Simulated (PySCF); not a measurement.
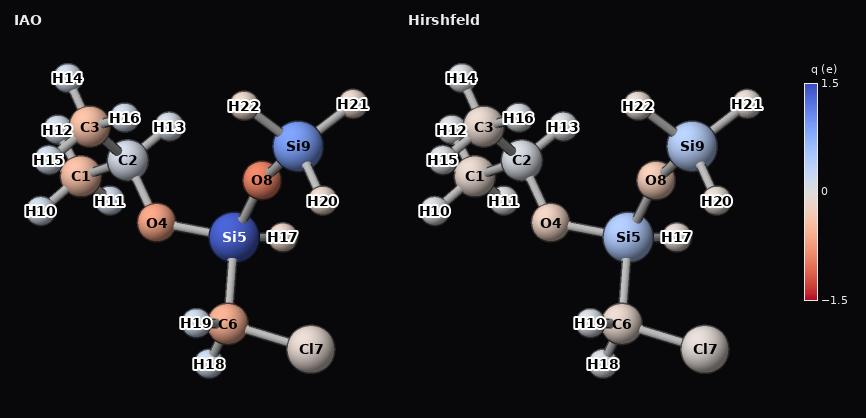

Atomic charges of one calculation by 2 schemes, on one colour scale. The computed structure is the end point of a GFN2-xTB optimisation. No frequency run is at hand to confirm it as a minimum. Computed with PBE0/pcSseg-1 (PySCF 2.14.0).

Which scheme gives the most polar picture (largest mean size of the charges)?

The IAO charges are the largest in size here.

On which atom do the schemes disagree most?

On Si5 (from 0.45 to 1.34 e).

List the charges (e), one line for each set of equivalent atoms.

```
atom    IAO  Hirshfeld
  C1  −0.43      −0.12
  C2   0.11       0.06
  C3  −0.43      −0.13
  O4  −0.66      −0.22
 Si5   1.34       0.45
  C6  −0.57      −0.13
 Cl7  −0.10      −0.07
  O8  −0.89      −0.30
 Si9   0.89       0.39
 H10   0.15       0.04
 H11   0.15       0.04
 H12   0.14       0.04
 H13   0.12       0.04
 H14   0.14       0.04
 H15   0.14       0.04
 H16   0.15       0.04
 H17  −0.18      −0.09
 H18   0.18       0.05
 H19   0.17       0.05
 H20  −0.14      −0.08
 H21  −0.14      −0.08
 H22  −0.15      −0.08
```

The geometry is semi-empirical. Around Si such bond lengths and angles can be off by a tenth of an ångström or more and by several degrees, and values that hang on the shape move with them.

Cost: the PBE0/pcSseg-1 NMR shielding run behind this (22 atoms in its input) took 3.1 min of wall time on one thread of Intel Xeon at 2.5 GHz, with a peak memory of 1.1 GiB. The host was shared with other jobs, which can slow a run.
